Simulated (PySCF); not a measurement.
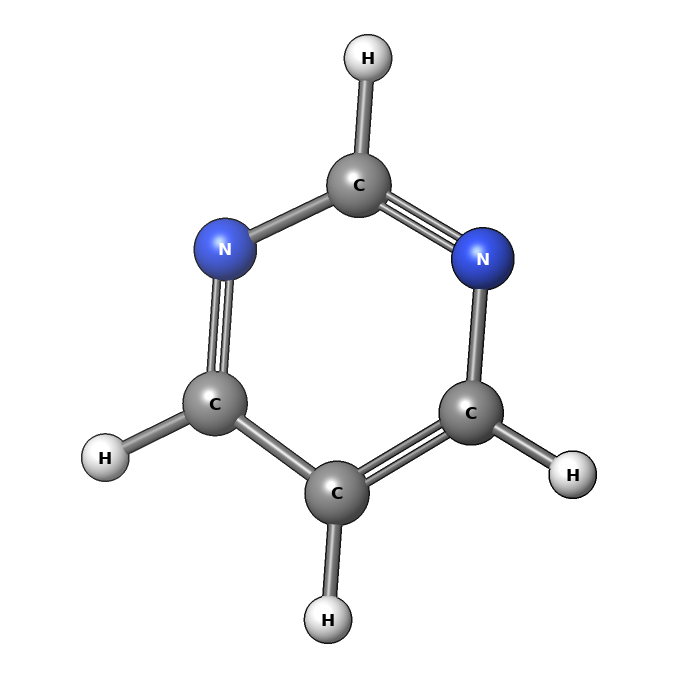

The picture shows a molecular structure as a ball-and-stick model.

The geometry was computed by an optimisation with PBE0-D3(BJ)/def2-SVP. No frequency run is at hand to confirm it as a minimum.

Q: Which formula does it have?

A: C₄H₄N₂, 10 atoms: 4 carbon, 4 hydrogen and 2 nitrogen.

Q: Write the SMILES.

A: c1cncnc1

Q: Describe its rings.

A: Independent rings (smallest set): 1 of 6 members, 1 of them aromatic.

The PBE0-D3(BJ)/def2-SVP geometry optimisation behind this (10 atoms in its input) needed 18 s of wall time on one thread (processor not recorded).
